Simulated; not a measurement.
The calculation's input:

```
crystal:
  lattice:
    - [3.6856677428, 0.0, 0.0]
    - [0.0, 3.6856677428, 0.0]
    - [0.0, 0.0, 3.2072680698]
  atoms:
    - { symbol: Lu, position: [0.0, 0.0, 0.0] }
    - { symbol: Hg, position: [0.5, 0.5, 0.5] }
basis:
  ecutwfc: 420
kpoints:
  mp_grid: { grid: [14, 14, 14] }
hamiltonian:
  xc: pbe
scf:
  occupations: { method: gaussian, width: 0.15 }
output:
  forces: true
  stress: true
  eigenvalues: true
  write_density: true
  write_potential: true
  elf: true
  volumetric_format: npy
```

Run with:

```sh
dft run input.yaml --threads 2 --pin off --max-ram 5120MiB --backend cpu --events-out ev --progress --plain --runs-dir out
```

Below, planes, directions and counts refer to the conventional cell (a = 3.69 Å, b = 3.69 Å, c = 3.21 Å, α = 90.00°, β = 90.00°, γ = 90.00°).

Space group P4/mmm; a generated structure, not necessarily the stable one; built by placing these elements on a known structure type; computed pressure about 10 GPa in this cell; computed without spin polarisation.

Theory: DFT PBE, scalar-relativistic, plane waves, PAW.

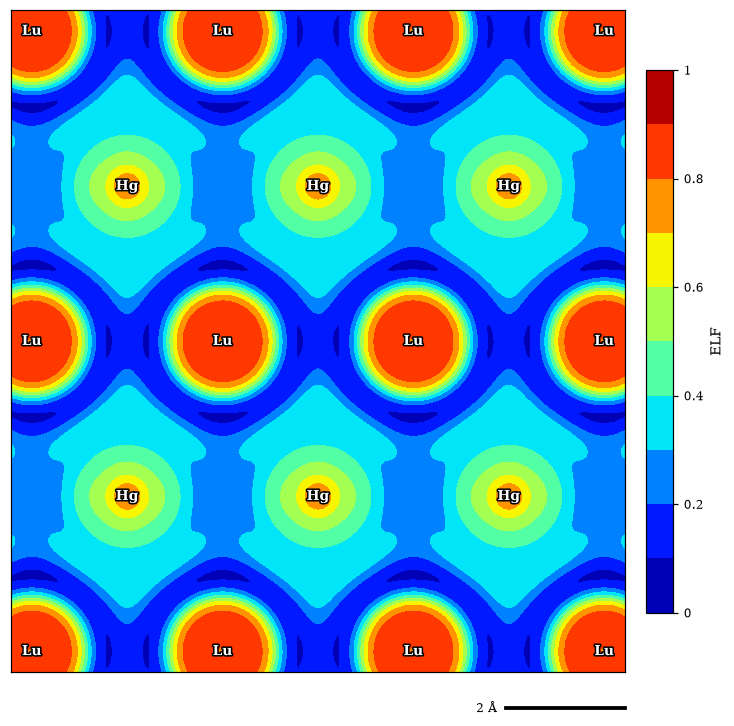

LuHg. ELF on the (110) plane of the conventional cell.

Core electrons are frozen (PAW), and the valence fields are smoothed inside the atomic spheres.

Q: What do the fields say about this system?

A: The section cuts through Lu and Hg sites.
Lu–Hg (3.06 Å): the ELF is about 0.25 at the midpoint (no shared electron pair shows on this line).
Lu–Lu (3.21 Å): the ELF is about 0.15 at the midpoint: no localised pair shows between them.
Hg–Hg (3.21 Å): the ELF is about 0.25 at the midpoint (no shared electron pair shows on this line).
The features right at Lu and Hg lie inside the PAW spheres, where the map follows smoothed inner orbitals and isn't to be read closely.

Q: Metal or insulator at this level of theory?

A: It is metallic or semimetallic at this level of theory: no gap opens.

Cost: the PBE single point behind this (2 atoms in its input) took 13 s (wall time) on 2 threads of Intel Xeon Platinum 8259CL (Skylake/Cascade Lake), with a peak memory of 0.6 GiB. The host was shared with other jobs. The program was a development build.
